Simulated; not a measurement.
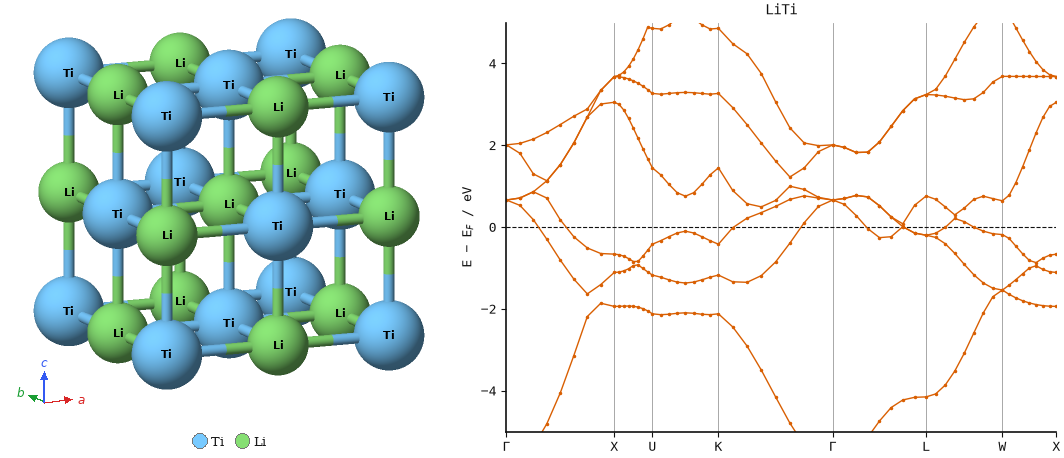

Band structure, beside the structure. Energies are counted from the Fermi level. The path runs straight from each named point to the next.

Calculation on LiTi, space group Fm-3m (No. 225), 2 atoms in the cell.

DFT with r2SCAN, PAW plane waves, no spin polarisation, 13×13×13 k mesh, 500 eV cutoff.

> Does this material conduct, going by its bands?

A metal: 2 bands cross the Fermi level along this path.

> Which levels at X lie nearest to the Fermi level?

At X the nearest levels lie 0.66 eV below and 3.05 eV above the Fermi level.

The structure was built from a prototype or by substitution, so it need not be a known phase. The cell is at 54 GPa in this functional.

Run time: the run behind this (2 atoms in its input) took 32 s on one thread (processor not recorded). The program was a development build.
